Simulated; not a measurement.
# H-terminated Si(111) with 2 oxygen atoms in back bonds of a 2×2 cell: bands and core levels, part 3 of 4

What would XPS and angle-resolved spectra of H-terminated Si(111) with 2 oxygen atoms in back bonds of a 2×2 cell look like?

DFT, PBE, plane-wave PAW, scalar-relativistic; PAW set soft_1.

So far, gap on the k-mesh (eV): step 2 (relaxing the atoms) 1.10.

## Step 3: Bands by layer (continued)

This run's widths, added to any smearing of the DOS itself: Gaussian 0.45 eV, Lorentzian 0.1 eV plus 0.08 an eV of depth. The intensity by binding energy, zero at the valence-band maximum; values in % of the maximum within 13 eV:

| binding energy (eV) | 21.2 eV | 100 eV | 150 eV | 1486.7 eV | 8047.8 eV |
| --- | --- | --- | --- | --- | --- |
| 0.0 | 9.27 | 13.7 | 15.5 | 8.38 | 3.44 |
| 2.5 | 57.9 | 67.5 | 82.2 | 55.9 | 25.2 |
| 5.0 | 79.8 | 83.8 | 84.6 | 53.3 | 40.1 |
| 7.5 | 35.1 | 43.5 | 49.7 | 70.7 | 65.9 |
| 10.0 | 23.4 | 35.0 | 43.0 | 87.0 | 86.5 |
| 12.5 | - | 3.99 | 5.02 | 9.60 | 9.25 |
| 15.0 | - | 2.11 | 2.75 | 3.65 | 2.89 |
| 17.5 | - | 4.67 | 6.42 | 6.74 | 4.04 |
| 20.0 | - | 32.8 | 45.8 | 45.5 | 24.8 |

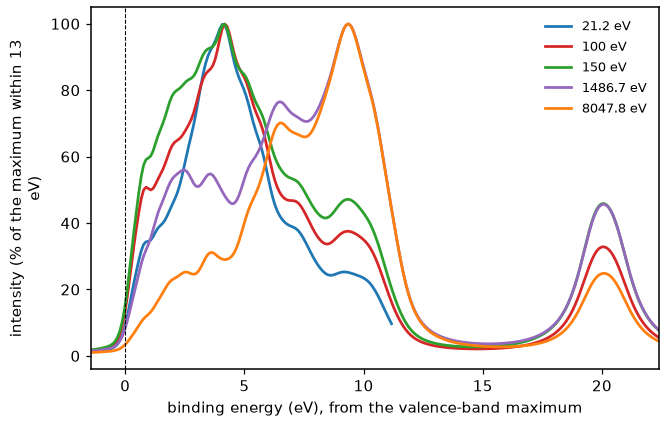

Intensity, plotted against binding energy.

Maxima picked by a test of local sharpness, so broad peaks and shoulders can be missing; peaks within 0.45 eV of a curve's cut are left out. Valence peaks, by row:

| photon energy (eV) | binding energy (eV) | height (% of the maximum within 13 eV) | main shell | its share (%) |
| --- | --- | --- | --- | --- |
| 21.2 | 9.199 | 25.28 | O 2p | 55.7 |
| 21.2 | 4.099 | 100 | O 2p | 66.28 |
| 100 | 20.05 | 32.86 | O 2s | 92.09 |
| 100 | 9.349 | 37.53 | O 2p | 40.81 |
| 100 | 4.199 | 100 | O 2p | 74.11 |
| 100 | 0.8985 | 50.77 | Si 3p | 50.65 |
| 150 | 20.05 | 45.91 | O 2s | 92.93 |
| 150 | 9.349 | 47.15 | Si 3s | 51.57 |
| 150 | 4.149 | 100 | O 2p | 62.72 |
| 1487 | 20.05 | 45.69 | O 2s | 91.13 |
| 1487 | 9.349 | 100 | Si 3s | 92.16 |
| 1487 | 6.499 | 76.56 | Si 3s | 81.7 |
| 1487 | 3.549 | 54.85 | Si 3p | 47.21 |
| 1487 | 2.449 | 56 | Si 3p | 65.63 |
| 8048 | 20.1 | 24.87 | O 2s | 86.52 |
| 8048 | 9.349 | 100 | Si 3s | 98.07 |
| 8048 | 6.549 | 70.19 | Si 3s | 95.67 |
| 8048 | 3.599 | 31.18 | Si 3s | 80.29 |
| 8048 | 2.549 | 25.27 | Si 3s | 69.28 |

From the valence-band maximum. Planar mean, electrostatic potential against z:

| z (Å) | planar mean, electrostatic potential (eV) |
| --- | --- |
| 0 | 4.90 |
| 2 | 4.68 |
| 4 | 4.68 |
| 6 | 4.55 |
| 8 | -3.70 |
| 10 | -0.0850 |
| 12 | -9.98 |
| 14 | 0.00761 |
| 16 | -5.40 |
| 18 | 4.71 |
| 20 | 5.09 |
| 22 | 5.09 |
| 24 | 4.98 |

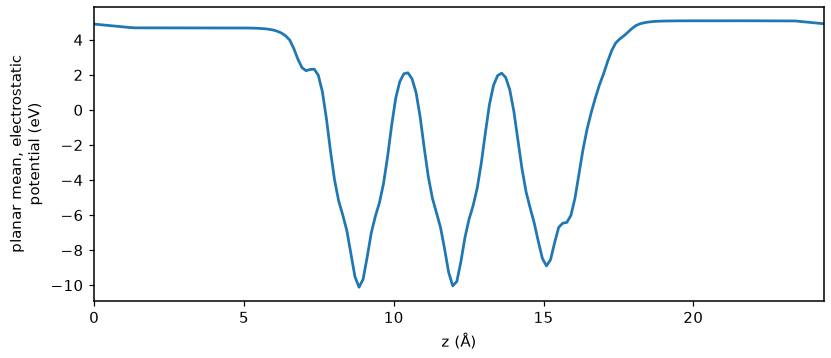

Planar mean, electrostatic potential against z.

The intensity has structure finer than the step of the table below, so its rows give means over 2.5 eV, whole bins alone (the curve runs from -22.4 to 1.43 eV). Peaks (eV: height): Si K-beta -2.27: 99.9; Si K-beta, E along x -2.17: 102; Si K-beta, E along y -2.17: 100; Si K-beta, E along z -2.47: 100; Si L2,3 -9.37: 100.0.

Shapes are the site's partial DOS without matrix elements, which overweights lines from ligand s bands. The intensity by emission energy less the core level's binding energy, zero at the valence-band maximum; means over each step; 7 of 9 lines; values in % of the unpolarised maximum:

| emission energy less the core level's binding energy (eV) | Si K-beta | Si K-beta, E along x | Si K-beta, E along y | Si K-beta, E along z | Si L2,3 | O K | O K, E along x |
| --- | --- | --- | --- | --- | --- | --- | --- |
| -20.0 | 1.30 | 1.25 | 1.48 | 1.17 | 2.45 | 0.804 | 0.514 |
| -17.5 | 0.710 | 0.678 | 0.782 | 0.669 | 1.22 | 0.526 | 0.465 |
| -15.0 | 0.840 | 0.846 | 0.854 | 0.822 | 2.08 | 0.825 | 0.831 |
| -12.5 | 2.41 | 2.50 | 2.46 | 2.27 | 13.4 | 3.31 | 3.45 |
| -10.0 | 11.3 | 12.1 | 12.0 | 9.87 | 81.2 | 19.3 | 20.3 |
| -7.5 | 21.2 | 20.7 | 20.4 | 22.4 | 70.9 | 31.8 | 31.9 |
| -5.0 | 40.9 | 37.5 | 36.4 | 48.9 | 39.0 | 80.8 | 77.5 |
| -2.5 | 88.9 | 88.2 | 87.3 | 91.1 | 17.5 | 46.5 | 47.9 |
| 0.0 | 30.5 | 34.7 | 34.4 | 22.4 | 3.18 | 14.6 | 16.9 |

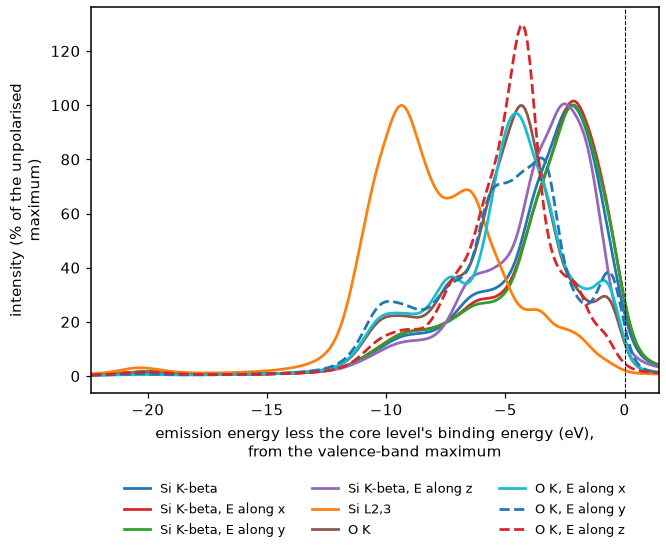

Intensity, plotted against emission energy less the core level's binding energy.

Window up to 4.9 eV. Shell moments, by row:

| element | shell | occupied states an atom | centre of occupied part (eV) | rms width of occupied part (eV) | centre up to the window's top (eV) | rms width up to the window's top (eV) |
| --- | --- | --- | --- | --- | --- | --- |
| H | 1s | 1.03 | -4.798 | 2.327 | -2.541 | 4.261 |
| O | 2s | 1.64 | -18.47 | 4.658 | -16.93 | 7.173 |
| O | 2p | 5.084 | -5.15 | 2.693 | -4.758 | 3.169 |
| Si | 3s | 1.184 | -8.049 | 2.794 | -5.194 | 5.467 |
| Si | 3p | 2.682 | -3.813 | 2.934 | -1.248 | 4.226 |

Table of broadened DOS, unweighted empty DOS by E, zero at the valence-band maximum; read off at these points:

| E (eV) | broadened DOS, unweighted empty DOS (states/eV/cell) |
| --- | --- |
| 0.0 | 0 |
| 0.5 | 0.0232 |
| 1.0 | 1.81 |
| 1.5 | 5.71 |
| 2.0 | 12.1 |
| 2.5 | 14.8 |
| 3.0 | 17.5 |
| 3.5 | 18.9 |
| 4.0 | 22.8 |

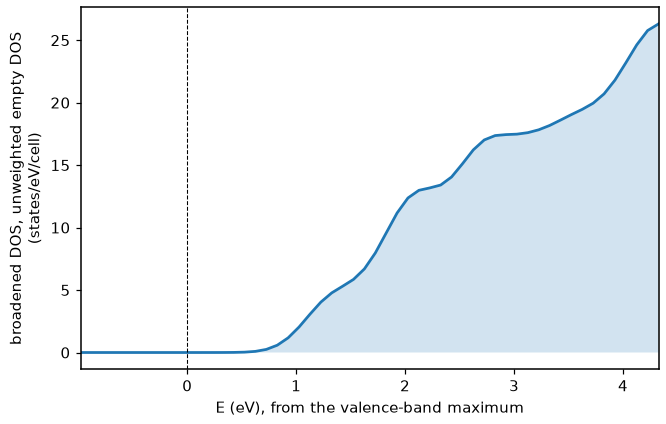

Broadened DOS, unweighted empty DOS against E.

Recipe: projected DOS times atomic cross section and asymmetry factor (unpolarised light, 90° from the beam), occupied states only, Fermi edge at 20 K, a Lorentzian width of 0.1 eV growing by 0.08 eV per eV of binding energy, and a resolution of 0.45 eV. Each atom is damped by exp[−depth/(λ cos θ)], θ = 45° from the normal, λ from the universal curve. Curves are cut 10 eV under the photon energy, above any shell that the free atom's threshold puts out of reach, or at the lower edge of the window: 11.2 eV at 21.2 eV, 22.4 eV at 100 eV, 22.4 eV at 150 eV, 22.4 eV at 1486.7 eV and 22.4 eV at 8047.8 eV. Matrix elements of the solid and inelastic losses aren't modelled, nor non-dipole terms, which matter above 3 keV.

How the area divides among the shells (%):

| shell | 21.2 eV | 100 eV | 150 eV | 1486.7 eV | 8047.8 eV |
| --- | --- | --- | --- | --- | --- |
| H 1s | 26.6 | 1.5 | 1.0 | 0.1 | 0.0 |
| O 2s | 0.0 | 14.6 | 17.6 | 16.8 | 11.3 |
| O 2p | 58.1 | 46.3 | 33.9 | 2.7 | 0.3 |
| Si 3s | 4.9 | 12.8 | 17.2 | 61.3 | 83.6 |
| Si 3p | 10.4 | 24.8 | 30.4 | 19.1 | 4.7 |

Regions along c: top from 15.5 to 21.6 Å, middle from 10.2 to 14.5 Å, bottom from 3.0 to 9.1 Å. The top region's edge passes close to a layer, so the weights are only a guide.

The largest force component on a free atom is 0.020 eV/Å, so the atoms are at rest for these settings too.

## Step 4: Z+1 stand-in on atom 5

System of this step: Si23PH8O2. The cell holds 34 atoms: 8 H, 1 P, 23 Si and 2 O. Its edges and angles: a = 7.679 Å, b = 7.679 Å, c = 24.484 Å, α = 90.0°, β = 90.0°, γ = 60.0°. It derives from Si. Regions: ad, 6 atoms (4 H and 2 O); L1, 4 atoms (1 P and 3 Si); L2, 4 atoms (4 Si); L3, 4 atoms (4 Si); mid, 4 atoms (4 Si); rest, 12 atoms (8 Si and 4 H). Vacuum lies along c.

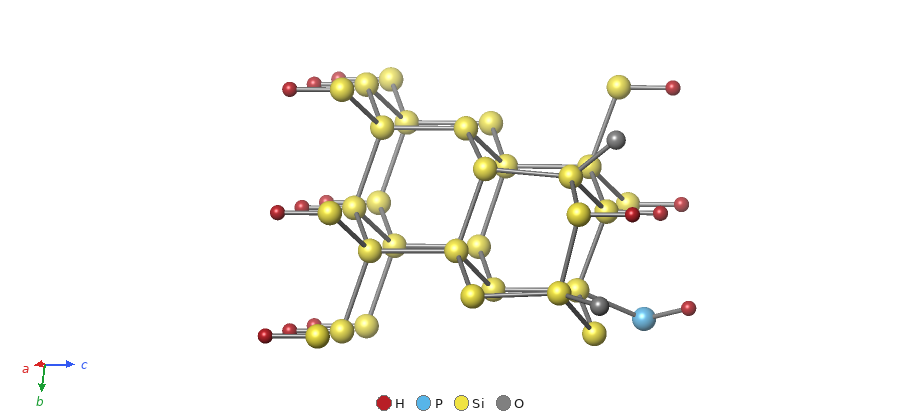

The cell of this step (hydrogen red, phosphorus blue, silicon yellow, oxygen grey). Some periodic images of atoms are drawn too.

An atom with a screened core hole acts much like the next element, so total energies with that element on different sites give core-level shifts.

input.yaml

```yaml
crystal:
  lattice:
    - [7.6791796437, 0.0, 0.0]
    - [3.8395898218, 6.6503646517, 0.0]
    - [0.0, 0.0, 24.4837769138]
  atoms:
    - { symbol: H, position: [0.1756984466, -0.0878492233, 0.7206610724] }
    - { symbol: H, position: [0.4789146164, 0.0064209958, 0.6943592672] }
    - { symbol: H, position: [0.0022786516, 0.4988606742, 0.6912152865] }
    - { symbol: H, position: [0.4789146164, 0.5146643879, 0.6943592672] }
    - { symbol: P, position: [0.0796196049, -0.0398098024, 0.6657403399] }
    - { symbol: Si, position: [0.4869137987, 0.004404908, 0.6330353837] }
    - { symbol: Si, position: [0.0006670968, 0.4996664516, 0.6299806186] }
    - { symbol: Si, position: [0.4869137987, 0.5086812933, 0.6330353837] }
    - { symbol: O, position: [0.9263136387, 0.2000643054, 0.659919218] }
    - { symbol: O, position: [0.9263136387, 0.8736220559, 0.659919218] }
    - { symbol: Si, position: [0.8193264846, 0.3540436491, 0.6065095014] }
    - { symbol: Si, position: [0.33112274, 0.33443863, 0.599928688] }
    - { symbol: Si, position: [0.8193264846, 0.8266298663, 0.6065095014] }
    - { symbol: Si, position: [0.3286663254, 0.8356668373, 0.599758322] }
    - { symbol: Si, position: [0.8343986472, 0.3244708465, 0.50885105] }
    - { symbol: Si, position: [0.3318263432, 0.3340868284, 0.5046065671] }
    - { symbol: Si, position: [0.8343986472, 0.8411305063, 0.50885105] }
    - { symbol: Si, position: [0.3313900006, 0.8343049997, 0.5044295824] }
    - { symbol: Si, position: [0.1639242222, 0.1678059992, 0.4734818078] }
    - { symbol: Si, position: [0.6646677002, 0.1676661499, 0.4729633176] }
    - { symbol: Si, position: [0.1639242222, 0.6682697786, 0.4734818078] }
    - { symbol: Si, position: [0.6714955991, 0.6642522005, 0.4763180159] }
    - { symbol: Si, position: [0.166666667, 0.1666666665, 0.377546039] }
    - { symbol: Si, position: [0.666666667, 0.1666666665, 0.377546039] }
    - { symbol: Si, position: [0.166666667, 0.6666666665, 0.377546039] }
    - { symbol: Si, position: [0.666666667, 0.6666666665, 0.377546039] }
    - { symbol: Si, position: [0.0, 0.0, 0.345534924] }
    - { symbol: Si, position: [0.5, 0.0, 0.345534924] }
    - { symbol: Si, position: [0.0, 0.5, 0.345534924] }
    - { symbol: Si, position: [0.5, 0.5, 0.345534924] }
    - { symbol: H, position: [0.0, 0.0, 0.285903602] }
    - { symbol: H, position: [0.5, 0.0, 0.285903602] }
    - { symbol: H, position: [0.0, 0.5, 0.285903602] }
    - { symbol: H, position: [0.5, 0.5, 0.285903602] }
kpoints:
  mp_grid: { grid: [3, 3, 1] }
scf:
  occupations: { method: fermi_dirac, width: 0.02 }
  n_extra_bands: 26
hamiltonian:
  xc: pbe
  pseudopotentials: { kind: paw, paw: { folder: soft_1 } }
output:
  forces: true
  write_potential: true
  volumetric_format: []
efield:
  axis: 3
  dipole_correction: true
```

The run is started by

```console
$ dft run input.yaml --threads 4 --pin off --max-ram 11264MiB --backend cpu --events-out ev --progress --plain --runs-dir out
```

Numbers of over 12 decimals in the logs are rounded to 6 here.

The program printed:

```text
[...]
Crystal: 34 atoms, lattice volume = 1250.370 Å³
Basis set: ecut = 420 eV, 24399 PW (Γ), exchange–correlation on 108×108×360 points (8 copies of the dense FFT grid, shifted against one another)
Bands: 85, of which v1, the nominal top of the filled ones, is band 59 counted from 1 (58 counted from 0)
Symmetry: 2 space group operations
[...]
k-points: 4 of 9 (time reversal used)
[...]
SCF iter   1: F=—  HF=-16646.039687 eV  |F-HF|=—  |Δ(HF+E_count)|=         —  Δρ=4.72e-2  dr2=2.70e1  ethr=3.10e-3  p=-0.000 e·Å  D=-1.46e-7 V/Å  ΔV_dip=0.00 eV  dr2_dipole=3.13e-1  V_vac-E_F(+/−)=5.48/5.48 eV  ⟨swp⟩=10.2  Hψ=2274  notcnv=0  defer=16
[...]
SCF iter  14: F=-16638.405226 eV  HF=-16638.405226 eV  |F-HF|=7.05e-8  |Δ(HF+E_count)|=   1.53e-7  Δρ=8.96e-7  dr2=2.29e-8  ethr=8.55e-11  p=0.172 e·Å  D=2.49e-2 V/Å  ΔV_dip=-0.61 eV  dr2_dipole=1.30e-9  V_vac-E_F(+/−)=3.04/3.65 eV  ⟨swp⟩=32.0  Hψ=4304  notcnv=0
SCF 1 converged in 14 iterations: F = -16638.405226 eV  dr2 = 2.29e-8
[...]
SCF converged after 14 iterations
Free energy (F): -16638.405226 eV
[...]
Internal energy: -16638.390648 eV  (E = F + TS)
E sigma→0 (E₀):  -16638.397937 eV
Entropy (-TS):   -0.014578 eV (-0.429 meV/atom)
Fermi energy:    0.985518 eV
Dipole field:    D = 0.024897 V/Å  (p = 0.172041 e·Å, saw-weighted, corrected)
Work function:   Φ+ = 3.0397 eV   Φ− = 3.6493 eV
[...]
--- Forces (eV/Å), atoms counted from 1 ---
  atom   1  H     -0.92050438     0.53145345    -0.83051429
  atom   2  H     -0.02908908     0.00982265     0.11054549
  atom   3  H      0.02019840    -0.01166155     0.09478027
  atom   4  H     -0.02305120     0.02028056     0.11054549
  atom   5  P     -0.98244107     0.56721261    -0.97711838
  atom   6  Si    -0.08792600     0.28805996     0.03410756
  atom   7  Si     0.10571966    -0.06103728    -0.03784709
  atom   8  Si    -0.29343024    -0.06788383     0.03410756
  atom   9  O      0.42288919    -2.86927321     1.92944261
  atom  10  O      2.69630809     1.06840382     1.92944261
  atom  11  Si    -0.04710211     0.68588882    -1.56213943
  atom  12  Si     0.01463199    -0.00844778     0.10686224
  atom  13  Si    -0.61754819    -0.30215279    -1.56213943
  atom  14  Si    -0.17624604     0.10175570     0.26852907
  atom  15  Si    -0.02465914     0.10981928     0.12623701
  atom  16  Si     0.01850931    -0.01068636    -0.09989044
  atom  17  Si    -0.10743585    -0.03355420     0.12623701
  atom  18  Si    -0.02732993     0.01577894    -0.20722979
  atom  19  Si    -0.02687610     0.03435766     0.11222055
  atom  20  Si     0.02281726    -0.01317355     0.16084944
  atom  21  Si    -0.04319266     0.00609656     0.11222055
  atom  22  Si     0.12837649    -0.07411820     0.05739680
  atom  23  Si    -0.04602681     0.02209898    -0.19049473
  atom  24  Si     0.01891722    -0.01092186    -0.27095617
  atom  25  Si    -0.04215168     0.02881090    -0.19049473
  atom  26  Si     0.04236144    -0.02445739     0.19589842
  atom  27  Si     0.00083420    -0.00048162     0.85935171
  atom  28  Si     0.00694487     0.01450547     0.89866155
  atom  29  Si     0.00130813    -0.00075525     0.85909667
  atom  30  Si    -0.00908967    -0.01326717     0.89866155
  atom  31  H      0.00181107    -0.00104562    -0.77014217
  atom  32  H     -0.00804378     0.00237853    -0.77300266
  atom  33  H      0.01663876    -0.00960639    -0.78021295
  atom  34  H     -0.00608176     0.00577685    -0.77300266
  max |Σ_I F_I| component: 4.04e-5 eV/Å
--- Band table (eV) ---
  k-point 0: bands = [... 55 lower, -0.6422, -0.2037, -0.1773, 0.8049, 0.9921, 1.1175, 1.1746, 1.4488, ... 22 higher]
  k-point 1: bands = [... 55 lower, -1.3208, -1.0136, -0.5882, 1.0043, 1.2776, 1.4313, 1.7816, 1.8909, ... 22 higher]
  k-point 2: bands = [... 55 lower, -1.1867, -1.0385, -0.5847, 0.9097, 1.3070, 1.4607, 1.6109, 1.9447, ... 22 higher]
  k-point 3: bands = [... 55 lower, -1.4959, -1.3410, -1.2063, 1.3100, 1.4859, 1.5859, 2.2434, 2.3628, ... 22 higher]
```

Elapsed: 31 s, on 4 threads of Arm Neoverse V1, shared host; peak memory 2.2 GiB.

This run has no spin polarisation although its electron count is odd.

Numbers from this step:

* free energy: -16638.4052 eV
* energy at zero smearing: -16638.3979 eV
* smearing term TS: 0.01458 eV
* Fermi energy: 0.9855 eV

## Step 5: Z+1 stand-in on atom 8

System of this step: Si23PH8O2. The cell holds 34 atoms: 8 H, 23 Si, 1 P and 2 O. Cell: a = 7.679 Å, b = 7.679 Å, c = 24.484 Å, α = 90.0°, β = 90.0°, γ = 60.0°. It derives from Si. Regions: ad, 6 atoms (4 H and 2 O); L1, 4 atoms (3 Si and 1 P); L2, 4 atoms (4 Si); L3, 4 atoms (4 Si); mid, 4 atoms (4 Si); rest, 12 atoms (8 Si and 4 H). Vacuum lies along c.

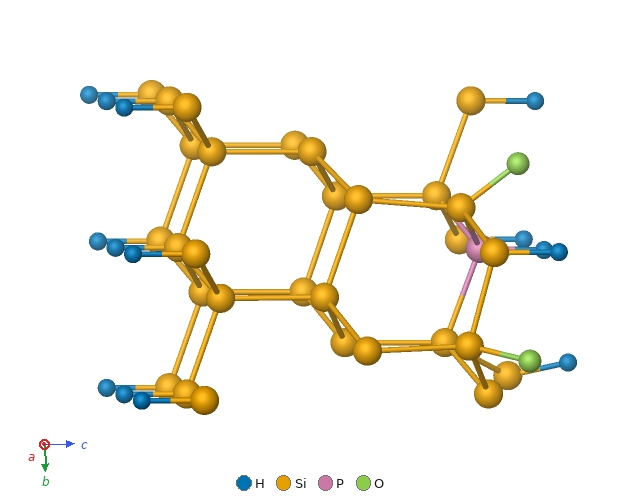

The cell of this step (hydrogen blue, silicon orange, phosphorus pink, oxygen green). Some periodic images of atoms are drawn too.

The same swap on atom 8.

Edit input.yaml of step 4 so:

```diff
@@ -10,6 +10,6 @@
     - { symbol: H, position: [0.4789146164, 0.5146643879, 0.6943592672] }
-    - { symbol: P, position: [0.0796196049, -0.0398098024, 0.6657403399] }
+    - { symbol: Si, position: [0.0796196049, -0.0398098024, 0.6657403399] }
     - { symbol: Si, position: [0.4869137987, 0.004404908, 0.6330353837] }
     - { symbol: Si, position: [0.0006670968, 0.4996664516, 0.6299806186] }
-    - { symbol: Si, position: [0.4869137987, 0.5086812933, 0.6330353837] }
+    - { symbol: P, position: [0.4869137987, 0.5086812933, 0.6330353837] }
     - { symbol: O, position: [0.9263136387, 0.2000643054, 0.659919218] }
```

The program printed:

```text
[...]
Crystal: 34 atoms, lattice volume = 1250.370 Å³
Basis set: ecut = 420 eV, 24399 PW (Γ), exchange–correlation on 108×108×360 points (8 copies of the dense FFT grid, shifted against one another)
Bands: 85, of which v1, the nominal top of the filled ones, is band 59 counted from 1 (58 counted from 0)
Symmetry: 1 space group operations
[...]
k-point 1: bands = [... 55 lower, -1.4448, -1.0982, -0.8001, 0.8119, 1.1623, 1.5378, 1.5936, 1.7854, ... 22 higher]
  k-point 2: bands = [... 55 lower, -1.3607, -0.9660, -0.7362, 0.7412, 1.1568, 1.4132, 1.6878, 1.8147, ... 22 higher]
  k-point 4: bands = [... 55 lower, -1.6529, -1.3481, -1.1720, 1.3844, 1.6178, 1.8423, 1.9557, 2.1208, ... 22 higher]
[key lines of the parts left out:]
SCF converged after 12 iterations
Free energy (F): -16640.225078 eV
Fermi energy:    0.831935 eV
Dipole field:    D = 0.002489 V/Å  (p = 0.017200 e·Å, saw-weighted, corrected)
Work function:   Φ+ = 3.5381 eV   Φ− = 3.5991 eV
```

Elapsed: 33 s, on 4 threads; peak memory 2.4 GiB.

This step gave:

```
free energy             : -16640.2251 eV
energy at zero smearing : -16640.2217 eV
smearing term TS        : 0.006759 eV
Fermi energy            : 0.8319 eV
symmetry operations     : 1
```

(Continued in part 4 of 4.)

[Logs are printed without paths, hosts, clocks, repeated set-up lines and the standing remarks that a program may print on its own settings, such as how far it seeks lower states.]

[Hosts, paths, dates, database ids (printed as entryN), source tags and the programs' standing remarks are cut or masked in the printed files.]

[Maps of the electrostatic potential energy from the program leave out the sawtooth potential of an applied field or a dipole correction, so their vacuum need not be flat; work functions include it.]
